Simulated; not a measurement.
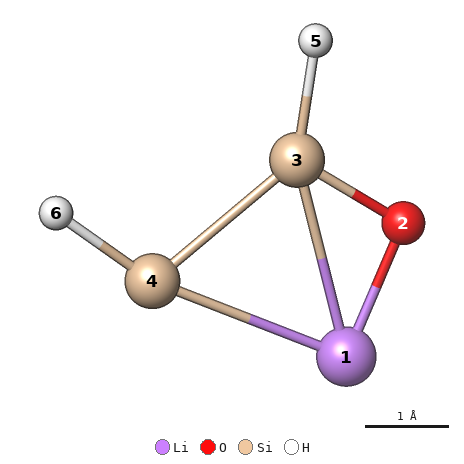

Orthographic view with a scale bar. Charge 0, doublet. The geometry was computed by an optimisation with PBE0-D4/def2-TZVP. No frequency run is at hand to confirm it as a minimum.

Write Cartesian coordinates in Å in the frame of the picture: x to the right, y up, z towards the viewer, origin at the mean of the atomic positions.

```xyz
6
H2LiOSi2
Li   1.02  -1.74  -0.73
O    1.71  -0.13  -0.42
Si   0.43   0.63   0.09
Si  -1.32  -0.83   0.05
H    0.65   2.07   0.46
H   -2.48  -0.01   0.54
```

Time and hardware: the PBE0-D4/def2-TZVP relaxation behind this (6 atoms in its input) took 41 s on 2 threads of Arm Neoverse V2. The host was shared with other jobs. The program was a development build.
